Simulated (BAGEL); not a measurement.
# CaO (Calcium monoxide): NEVPT2(8,8)/def2-TZVPP (density fitting with qzvpp-jkfit)

What is the vertical singlet–triplet gap of CaO (Calcium monoxide) at NEVPT2(8,8)/def2-TZVPP (density fitting with qzvpp-jkfit)? 

Program for the calculation: BAGEL 1.2.2.

1 further run of the same task is left out (set aside as unsound or not needed).

## 1. The structure to begin with

CaO has 2 atoms, charge 0, and is taken as a singlet. As SMILES, `[O]=[Ca]`. The shape comes from GFN2-xTB, which is rough for such elements, and wasn't checked as a minimum.

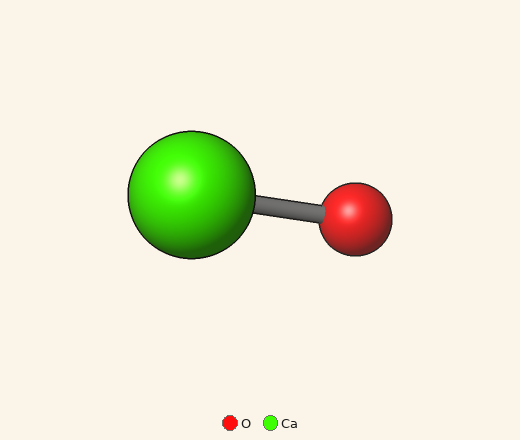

Viewed from a chosen angle; oxygen red, calcium green.

## 2. A single-point energy at NEVPT2(8,8)/def2-TZVPP (density fitting with qzvpp-jkfit)

job.json reads:

```json
{ "bagel" : [

{
  "title" : "molecule",
  "basis" : "tzvpp",
  "df_basis" : "qzvpp-jkfit",
  "angstrom" : "true",
  "geometry" : [
    { "atom" : "O", "xyz" : [    0.000000,    0.000000,    0.000000 ] },
    { "atom" : "Ca", "xyz" : [    0.000000,    0.000000,    1.845680 ] }
  ]
},
{
  "title" : "hf"
},
{
  "title" : "casscf",
  "nstate" : 1,
  "nact" : 8,
  "nclosed" : 10,
  "maxiter" : 200,
  "natocc" : "true"
},
{
  "title" : "nevpt2",
  "nstate" : 1,
  "nact" : 8,
  "nclosed" : 10,
  "maxiter" : 200,
  "natocc" : "true",
  "ncore" : 6
}

]}
```

Command:

```bash
$ BAGEL_NUM_THREADS=1 BAGEL job.json > job.out
```

Log:

```text
* using 1 threads per process

  ===============================================================
  ===============================================================

  *** Geometry ***

  { "atom" : "O", "xyz" : [      0.000000,      0.000000,      0.000000 ] },
  { "atom" : "Ca", "xyz" : [      0.000000,      0.000000,      3.487830 ] },

  Number of auxiliary basis functions:      237

  Since a DF basis is specified, we compute 2- and 3-index integrals:
    o Being stored without compression. Storage requirement is 0.009 GB

  Number of basis functions:       67
  Number of electrons      :       28

    * METHOD: MOLECULE                             0.05

  *** RHF ***

  === Nuclear Repulsion ===
    45.8737991999

      * DIIS with orbital gradients will be used.

  === RHF iteration (tzvpp) ===
      0       -750.99212968          0.04837513           0.01
      1       -743.74329191          0.08623952           0.01
      2       -751.19559211          0.03726501           0.01
      3       -751.46936493          0.01983997           0.01
      4       -751.56278415          0.00545808           0.01
      5       -751.56847655          0.00156759           0.01
      6       -751.56905227          0.00049332           0.01
      7       -751.56914281          0.00009111           0.01
      8       -751.56915364          0.00002552           0.01
      9       -751.56915480          0.00000631           0.01
     10       -751.56915486          0.00000274           0.01
     11       -751.56915487          0.00000088           0.01
     12       -751.56915487          0.00000042           0.01
     13       -751.56915487          0.00000019           0.01
     14       -751.56915487          0.00000012           0.01
     15       -751.56915487          0.00000006           0.01
     16       -751.56915487          0.00000001           0.01
     17       -751.56915487          0.00000001           0.01
    * SCF iteration converged.

    * Permanent dipole moment:
           (   -0.000000,    -0.000000,    -4.501281) a.u.

    * METHOD: HF                                   0.24

  ---------------------------
      CASSCF calculation
  ---------------------------

    * nstate   :      1
    * nclosed  :     10
    * nact     :      8
    * nvirt    :     49
  === CASSCF iteration (tzvpp) ===

    * Using the second-order algorithm

      0  0      -751.56964739     5.49e-04      0.03

      1  0      -751.58313388     6.29e-03      0.10

      2  0      -751.65838616     6.23e-03      0.10

      3  0      -751.71346895     3.11e-03      0.10

      4  0      -751.73194060     6.49e-04      0.12

      5  0      -751.73336572     3.46e-04      0.13

      6  0      -751.73338788     1.57e-04      0.14

      7  0      -751.73339210     8.18e-05      0.14

      8  0      -751.73339336     4.86e-05      0.14

      9  0      -751.73339382     3.10e-05      0.14

     10  0      -751.73339401     2.05e-05      0.14

     11  0      -751.73339410     1.39e-05      0.14

     12  0      -751.73339414     9.45e-06      0.14

     13  0      -751.73339416     6.48e-06      0.14

     14  0      -751.73339417     4.46e-06      0.14

     15  0      -751.73339418     3.07e-06      0.14

     16  0      -751.73339418     2.12e-06      0.14

     17  0      -751.73339418     1.46e-06      0.14

     18  0      -751.73339418     1.01e-06      0.14

     19  0      -751.73339418     6.98e-07      0.14

     20  0      -751.73339418     4.83e-07      0.14

     21  0      -751.73339418     3.34e-07      0.14

     22  0      -751.73339418     2.31e-07      0.14

     23  0      -751.73339418     1.59e-07      0.13

     24  0      -751.73339418     1.10e-07      0.13

     25  0      -751.73339418     7.62e-08      0.12

     26  0      -751.73339418     5.27e-08      0.12

     27  0      -751.73339418     3.64e-08      0.11

     28  0      -751.73339418     2.52e-08      0.12

     29  0      -751.73339418     1.74e-08      0.11

     30  0      -751.73339418     1.20e-08      0.11

     31  0      -751.73339418     8.31e-09      0.11

    * Second-order optimization converged. *

     guess   0:   closed 1111....             open ........

  === FCI iteration ===

      0  0      -751.56400387     9.71e-03      0.00
      1  0      -751.71302172     3.91e-03      0.00
      2  0      -751.73124009     1.29e-03      0.00
      3  0      -751.73299380     5.08e-04      0.00
      4  0      -751.73334729     1.94e-04      0.00
      5  0      -751.73339094     5.64e-05      0.00
      6  0      -751.73339407     1.02e-05      0.00
      7  0      -751.73339417     2.26e-06      0.00
      8  0      -751.73339418     5.31e-07      0.00
      9  0      -751.73339418     9.33e-08      0.00
     10  0      -751.73339418     2.72e-08      0.00
     11  0      -751.73339418     7.70e-09      0.00
     12  0      -751.73339418     1.92e-09      0.00
     13  0      -751.73339418     4.02e-10      0.00
     14  0 *    -751.73339418     8.01e-11      0.00

     * ci vector, state   0, <S^2> = 0.0000
       2222....    -0.9665186018
       222.2...     0.0816300155
       22.2.2..     0.0816300155
       2.22..2.     0.0793333266
       22baba..     0.0558402937
       22abab..     0.0558402937
       2a2ba.b.     0.0548267263
       2b2ab.a.     0.0548267263
       2ab2.ab.     0.0548267263
       2ba2.ba.     0.0548267263

    * METHOD: CASSCF                               4.04

    * freezing 6 orbitals

  === DF-NEVPT2 calculation ===

    * 3-index integral transformation done
    * assembly done

      NEVPT2 correlation energy:   -0.2796172617      0.06

          (+0)     -0.1255275744
          (+0)'    -0.0061928660
          (+1)     -0.0167942954
          (+1)'    -0.0003268166
          (+2)     -0.0010180302
          (-1)     -0.0210225996
          (-1)'    -0.0311876649
          (-2)     -0.0775474146

      NEVPT2 total energy:       -752.0130114419

    * METHOD: NEVPT2                               5.77

  ===============================================================
```

It took 11 s on 1 thread of Arm Neoverse V2, shared host; peak memory 0.55 GiB.

## 3. The triplet at the same level

job.json reads:

```json
{ "bagel": [

{
  "title": "molecule",
  "basis": "tzvpp",
  "df_basis": "qzvpp-jkfit",
  "angstrom": true,
  "geometry": [
    { "atom": "O", "xyz": [    0.000000,    0.000000,    0.000000 ] },
    { "atom": "Ca", "xyz": [    0.000000,    0.000000,    1.845680 ] }
  ]
},
{
  "title": "hf"
},
{
  "title": "casscf",
  "nstate": 1,
  "nact": 8,
  "nclosed": 10,
  "nspin": 2,
  "maxiter": 200,
  "natocc": true
},
{
  "title": "nevpt2",
  "nstate": 1,
  "nact": 8,
  "nclosed": 10,
  "nspin": 2,
  "maxiter": 200,
  "natocc": true,
  "ncore": 6
}

]}
```

Command:

```bash
$ BAGEL_NUM_THREADS=1 BAGEL job.json > job.out
```

Log:

```text
* using 1 threads per process

  ===============================================================
  ===============================================================

  *** Geometry ***

  { "atom" : "O", "xyz" : [      0.000000,      0.000000,      0.000000 ] },
  { "atom" : "Ca", "xyz" : [      0.000000,      0.000000,      3.487830 ] },

  Number of auxiliary basis functions:      237

  Since a DF basis is specified, we compute 2- and 3-index integrals:
    o Being stored without compression. Storage requirement is 0.009 GB

  Number of basis functions:       67
  Number of electrons      :       28

    * METHOD: MOLECULE                             0.05

  *** RHF ***

  === Nuclear Repulsion ===
    45.8737991999

      * DIIS with orbital gradients will be used.

  === RHF iteration (tzvpp) ===
      0       -750.99212968          0.04837513           0.01
      1       -743.74329191          0.08623952           0.01
      2       -751.19559211          0.03726501           0.01
      3       -751.46936493          0.01983997           0.01
      4       -751.56278415          0.00545808           0.01
      5       -751.56847655          0.00156759           0.01
      6       -751.56905227          0.00049332           0.01
      7       -751.56914281          0.00009111           0.01
      8       -751.56915364          0.00002552           0.01
      9       -751.56915480          0.00000631           0.01
     10       -751.56915486          0.00000274           0.01
     11       -751.56915487          0.00000088           0.01
     12       -751.56915487          0.00000042           0.01
     13       -751.56915487          0.00000019           0.01
     14       -751.56915487          0.00000012           0.01
     15       -751.56915487          0.00000006           0.01
     16       -751.56915487          0.00000001           0.01
     17       -751.56915487          0.00000001           0.01
    * SCF iteration converged.

    * Permanent dipole moment:
           (   -0.000000,    -0.000000,    -4.501281) a.u.

    * METHOD: HF                                   0.23

  ---------------------------
      CASSCF calculation
  ---------------------------

    * nstate   :      1
    * nclosed  :     10
    * nact     :      8
    * nvirt    :     49
  === CASSCF iteration (tzvpp) ===

    * Using the second-order algorithm

      0  0      -751.48283872     3.80e-02      0.03

      1  0      -751.59821031     4.09e-03      0.11

      2  0      -751.60269287     4.27e-04      0.10

      3  0      -751.61831983     3.01e-03      0.08

      4  0      -751.65597492     2.15e-03      0.09

      5  0      -751.66779318     9.17e-04      0.10

      6  0      -751.67123654     4.90e-04      0.13

      7  0      -751.67201765     2.60e-04      0.14

      8  0      -751.67220775     1.41e-04      0.13

      9  0      -751.67226310     9.20e-05      0.13

     10  0      -751.67228709     7.11e-05      0.13

     11  0      -751.67230165     5.97e-05      0.13

     12  0      -751.67231213     5.20e-05      0.13

     13  0      -751.67232025     4.62e-05      0.13
[... 101 lines of this table left out ...]
     64  0      -751.69339541     5.44e-08      0.12

     65  0      -751.69339541     4.09e-08      0.11

     66  0      -751.69339541     3.07e-08      0.12

     67  0      -751.69339541     2.31e-08      0.11

     68  0      -751.69339541     1.73e-08      0.11

     69  0      -751.69339541     1.30e-08      0.10

     70  0      -751.69339541     9.78e-09      0.09

    * Second-order optimization converged. *

     guess   0:   closed 111.....             open ...11...

  === FCI iteration ===

      0  0      -751.60704528     8.98e-03      0.00
      1  0      -751.68874996     2.39e-03      0.00
      2  0      -751.69313898     5.26e-04      0.00
      3  0      -751.69336871     1.63e-04      0.00
      4  0      -751.69339418     4.00e-05      0.00
      5  0      -751.69339529     1.18e-05      0.00
      6  0      -751.69339540     2.97e-06      0.00
      7  0      -751.69339541     6.62e-07      0.00
      8  0      -751.69339541     1.78e-07      0.00
      9  0      -751.69339541     4.51e-08      0.00
     10  0      -751.69339541     1.10e-08      0.00
     11  0      -751.69339541     2.27e-09      0.00
     12  0      -751.69339541     6.67e-10      0.00
     13  0      -751.69339541     1.82e-10      0.00
     14  0 *    -751.69339541     5.60e-11      0.00

     * ci vector, state   0, <S^2> = 2.0000
       222aa...     0.9840878490
       22.aa2..    -0.0710991886
       2.2aa.2.    -0.0710991886
       2baaaba.     0.0513520198
       2abaaab.     0.0513520198

    * METHOD: CASSCF                               8.93

    * freezing 6 orbitals

  === DF-NEVPT2 calculation ===

    * 3-index integral transformation done
    * assembly done

      NEVPT2 correlation energy:   -0.2914753712      0.06

          (+0)     -0.1374631090
          (+0)'    -0.0046063951
          (+1)     -0.0105840110
          (+1)'    -0.0006849940
          (+2)     -0.0003987322
          (-1)     -0.0199761345
          (-1)'    -0.0499169139
          (-2)     -0.0678450816

      NEVPT2 total energy:       -751.9848707821

    * METHOD: NEVPT2                               5.25

  ===============================================================
```

Run time: 15 s. Hardware: 1 thread of Arm Neoverse V2, shared host; peak memory 0.52 GiB.

## 4. Outcome

Level: NEVPT2(8,8)/def2-TZVPP (density fitting with qzvpp-jkfit), 6 core orbitals frozen.

| quantity | value |
| --- | --- |
| singlet: total energy | -752.01301 Eh |
| triplet: total energy | -751.98487 Eh |
| vertical energy of the triplet above the singlet | 0.766 eV |

In words: At this shape the triplet lies 0.77 eV (17.7 kcal/mol) above the singlet.
